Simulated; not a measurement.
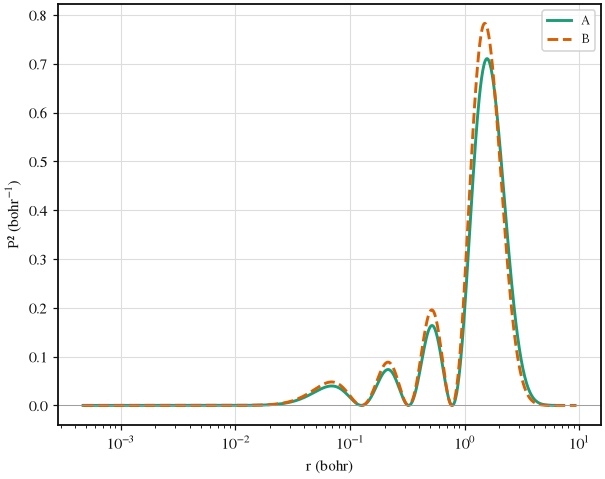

Bh³⁺ (Z = 107, 104 electrons) was computed in two configurations: [Rn] 5f12 6d4 7p2 (high spin); [Rn] 5f13 6d5 (high spin). Method: scalar-relativistic Kohn-Sham, LDA (Slater exchange, Perdew-Wang correlation), spin-polarised, spherical densities, point nucleus; computed with the in-house radial solver.

The plot shows P² of the 6d up orbital in both runs (large components where relativistic).

Q: Which curve belongs to which run?

Answer: A is [Rn] 5f13 6d5 (high spin) (⟨r⟩ = 1.84 bohr, eigenvalue −34.0 eV); B is [Rn] 5f12 6d4 7p2 (high spin) (⟨r⟩ = 1.72 bohr, eigenvalue −41.7 eV). The orbital is smaller where the other electrons screen the nucleus less.

Timing: of two timed runs behind this, the shorter needed 0.37 s of wall time and the longer 0.39 s, on one thread of Arm Neoverse V2. The hosts were shared with other jobs.
